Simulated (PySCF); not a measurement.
## NMR shielding calculation of C₅H₈OSi

The run: NMR shielding calculation of C₅H₈OSi, SMILES [SiH3]Cc1ccoc1. Method and program: GIAO PBE0/pcSseg-1 NMR shielding, non-relativistic, gas phase (PySCF 2.14.0).

The geometry comes from this level: GFN2-xTB, NEB image 0 of 0 to 8. It belongs to a series of runs on one base structure; here: NEB image 0 of 0 to 8. Figures and captions count atoms from 1; the log counts them from 0 in places.

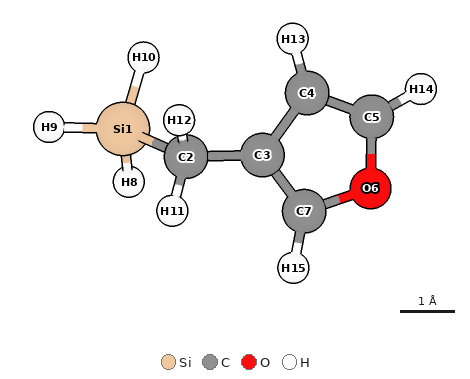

**Figure 1.** The input geometry (ball-and-stick view, seen on its broad side; atoms are numbered from 1 in the order of the input). Bond lengths as drawn: C–C 1.36 to 1.48 Å, C–H 1.07 to 1.09 Å, C–O 1.34 to 1.35 Å, C–Si 1.91 Å and H–Si 1.46 Å.

**Input**
```
{"job": {"kind": "nmr", "xc": "PBE0", "basis": "pcSseg-1", "pop": false}, "charge": 0, "multiplicity": 1}
Si    -2.166100     0.668700     0.199500
C     -0.977600    -0.822300     0.318900
C      0.403000    -0.435000    -0.063400
C      1.351500     0.244900     0.751100
C      2.458300     0.419000    -0.016900
O      2.271500    -0.093400    -1.243300
C      1.024400    -0.606500    -1.264400
H     -2.238300     1.105700    -1.195200
H     -3.487300     0.247200     0.670500
H     -1.663200     1.757200     1.038100
H     -1.326100    -1.622100    -0.335100
H     -0.975700    -1.210900     1.338100
H      1.215900     0.549100     1.768900
H      3.407300     0.874000     0.186700
H      0.698000    -1.067600    -2.175400
```

The first line tells a small driver script what to run in PySCF; the rest is the geometry in Å.

Run on 1 CPU thread, shared host.

Launched with:
```bash
OMP_NUM_THREADS=1 python <driver script> task.json out
```

**The program's output**
```
coarse grid: 13104 points
cycle   1  E = -559.4550220603  dE =  1.113e+00  |g| = 4.438e-01  |ddm| = 3.609e+00
cycle   2  E = -559.4408011820  dE =  1.422e-02  |g| = 5.321e-01  |ddm| = 8.451e-01
cycle   3  E = -559.4988969423  dE = -5.810e-02  |g| = 7.023e-02  |ddm| = 4.409e-01
cycle   4  E = -559.4997290671  dE = -8.321e-04  |g| = 2.567e-02  |ddm| = 6.067e-02
cycle   5  E = -559.4998668166  dE = -1.377e-04  |g| = 6.662e-03  |ddm| = 2.568e-02
cycle   6  E = -559.4998717813  dE = -4.965e-06  |g| = 4.764e-03  |ddm| = 1.052e-02
cycle   7  E = -559.4998772345  dE = -5.453e-06  |g| = 3.792e-04  |ddm| = 4.365e-03
final grid: 122152 points
cycle   8  E = -559.5509237590  dE = -2.112e-05  |g| = 1.014e-02  |ddm| = 2.931e-02
cycle   9  E = -559.5508924722  dE =  3.129e-05  |g| = 1.639e-02  |ddm| = 1.845e-02
cycle  10  E = -559.5509429127  dE = -5.044e-05  |g| = 2.226e-03  |ddm| = 1.245e-02
cycle  11  E = -559.5509440843  dE = -1.172e-06  |g| = 2.658e-04  |ddm| = 2.097e-03
cycle  12  E = -559.5509440956  dE = -1.130e-08  |g| = 1.296e-04  |ddm| = 3.151e-04
cycle  13  E = -559.5509440998  dE = -4.219e-09  |g| = 1.684e-05  |ddm| = 1.391e-04
cycle  14  E = -559.5509440999  dE = -5.821e-11  |g| = 6.089e-06  |ddm| = 2.230e-05
```

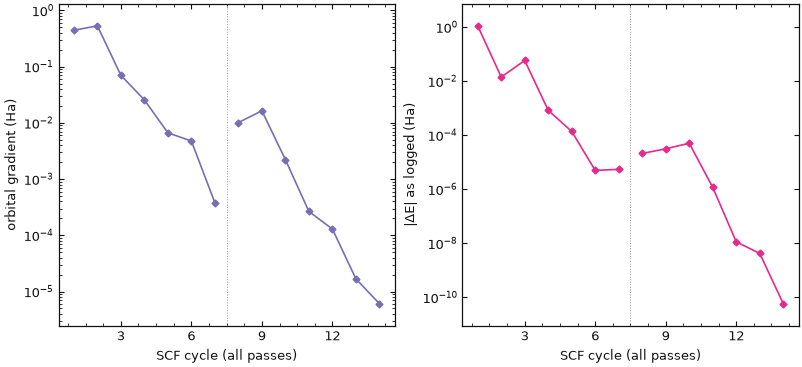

**Figure 2.** Convergence of the self-consistent field: orbital gradient and size of the energy change against the SCF cycle. The dotted line marks the change from a coarse to the final integration grid. The first 7 cycles use a coarse grid, the final grid takes over at cycle 8, and the field converges after 14 cycles in all.

```
converged SCF energy = -559.5509440999

GIAO shielding tensors (ppm)
atom      isotropic    diamagn.    paramagn.     s11        s22        s33       span
  0 Si     413.956     879.135    -465.179    377.608    399.993    464.266     86.658
  1 C      178.253     248.235     -69.982    166.966    173.052    194.740     27.774
  2 C       57.052     259.787    -202.735    -24.026     40.847    154.334    178.360
  3 C       68.799     251.221    -182.422    -17.949     70.840    153.505    171.454
  4 C       38.735     254.989    -216.254    -38.242     46.483    107.965    146.207
  5 O       36.901     398.232    -361.331   -105.628    -38.497    254.828    360.456
  6 C       44.034     253.709    -209.675    -28.702     57.948    102.856    131.558
  7 H       27.980      29.078      -1.098     24.475     26.773     32.694      8.219
  8 H       27.591      28.445      -0.854     24.513     24.761     33.500      8.987
  9 H       27.802      29.212      -1.411     24.022     27.156     32.227      8.205
 10 H       29.507      30.276      -0.769     24.432     28.502     35.587     11.154
 11 H       29.592      29.994      -0.402     24.698     28.109     35.969     11.271
 12 H       25.198      32.950      -7.751     23.348     24.619     27.629      4.281
 13 H       24.268      30.094      -5.825     21.495     25.153     26.157      4.662
 14 H       24.392      32.621      -8.229     21.441     24.592     27.142      5.701
```

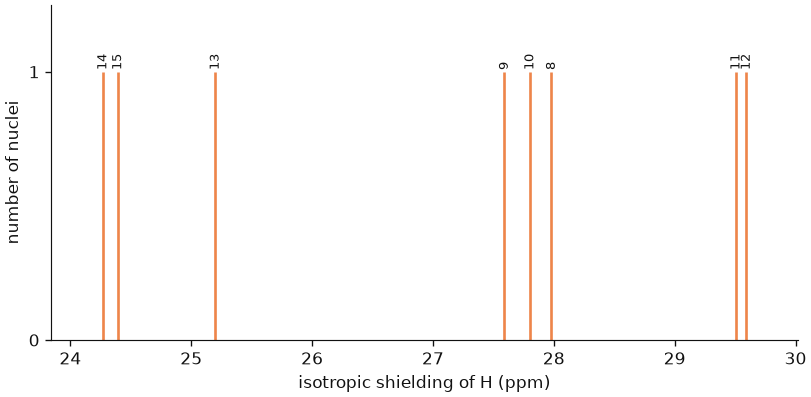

**Figure 3.** Isotropic shieldings of the hydrogen nuclei in this fixed geometry, labelled by atom number; shielding grows to the right, so chemical shift grows to the left. The least shielded is H14 (24.3 ppm), the most shielded H12 (29.6 ppm).

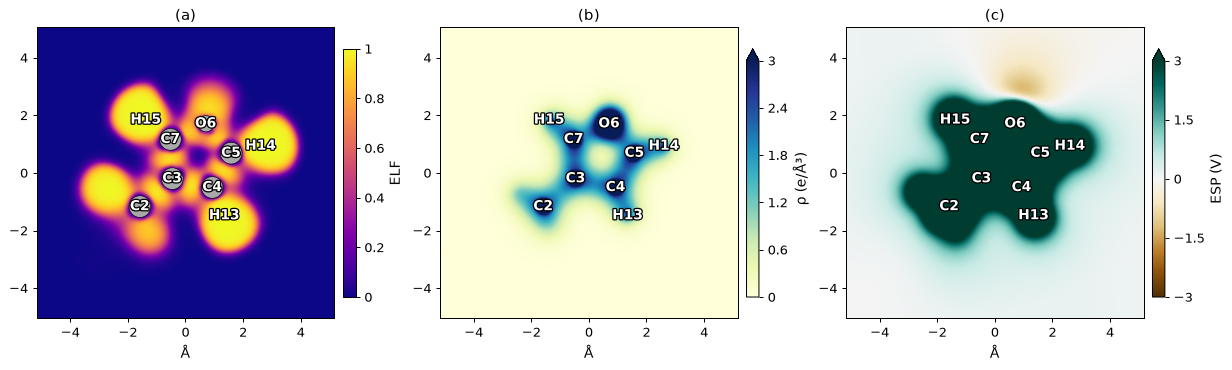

**Figure 4.** (a) ELF; (b) total electron density; (c) molecular electrostatic potential on the plane of atoms C3, C4 and H13. Grey discs, where drawn, cover atomic cores. C–O (1.34 Å): ρ at the midpoint is about 2.4 e/Å³; the ELF peaks at about 0.90 between the atoms (a shared but strongly polarised pair). C–C (1.36 Å): ρ is about 2.2 e/Å³ halfway; the ELF peaks at about 0.95 between the atoms; a multiple bond by its length, whose ELF region spreads away from the axis. C–C (1.42 Å): ρ at the midpoint is about 1.9 e/Å³; the ELF peaks at about 0.95 between the atoms (localised, shared-pair bonding). C–C (1.48 Å): ρ at the midpoint is about 1.7 e/Å³; the ELF peaks at about 0.95 between the atoms (a shared electron pair).

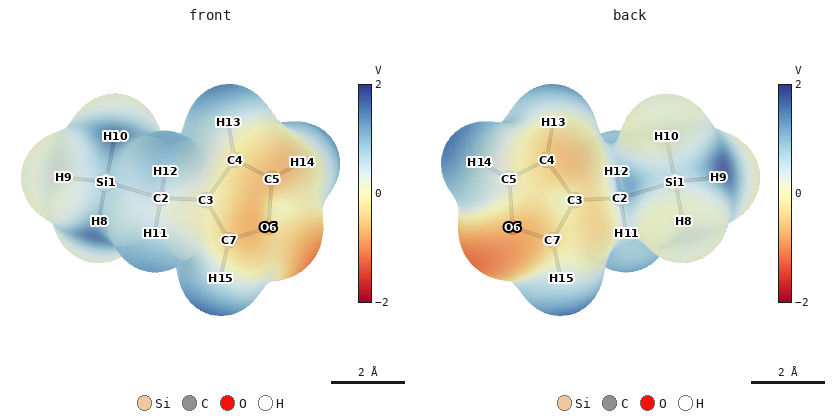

**Figure 5.** The electrostatic potential painted on the density surface at 0.004 e/bohr³, seen at a tilt and from behind; red is negative and blue positive.

**Key numbers**

| quantity | value |
| --- | --- |
| outcome | converged |
| total energy | −559.550944 hartree |
| HOMO | −6.44 eV |
| LUMO | 0.35 eV |
| dipole moment | 0.75 D |
| isotropic shielding, Si | 414.0 ppm |
| isotropic shielding, C | 38.7 to 178.3 ppm |
| isotropic shielding, O | 36.9 ppm |
| isotropic shielding, H | 24.3 to 29.6 ppm |
| wall time | 65 s |
| peak memory | 0.77 GiB |

Hardware: one thread of Intel Xeon at 2.5 GHz. The machine was shared with other jobs.
